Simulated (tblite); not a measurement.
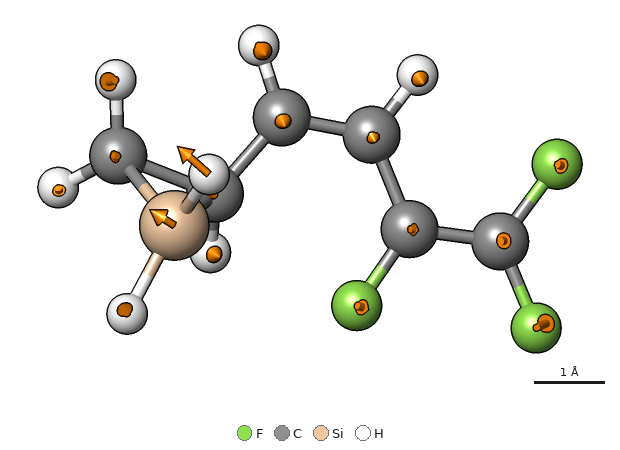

This is a relaxation of C6H7F3Si. The starting structure is drawn; orange arrows show the displacements, at their true length. The two geometries are superimposed by the best rigid fit.

Style: ball-and-stick. Shown from a free direction.

Computed with GFN2-xTB geometry optimisation, gas phase (tblite 0.8.0). 

### Describe the change and its energy.

Over 91 geometry steps the energy falls by 16.3 kcal/mol. The largest move after the best rigid fit is that of an H atom, 0.63 Å. By element the largest moves are H 0.63 Å, F 0.61 Å, Si 0.46 Å, C 0.32 Å. Some distances before and after: C–Si 1.861 → 1.937 Å, C–F 1.389 → 1.334 Å, C–H 1.133 → 1.081 Å, C–C 1.472 → 1.438 Å. Bond angles that change, for instance: F–C–F 120.8° → 110.7°, C–C–C 111.3° → 119.2°, C–C–C 121.1° → 128.4°. Among other motions, torsion angles change about C–C by about 25°.

Cost: the GFN2-xTB geometry optimisation behind this (17 atoms in its input) took 1.2 s of wall time on one thread of AMD EPYC 7R43, with a peak memory of 0.18 GiB. The host was shared with other jobs.
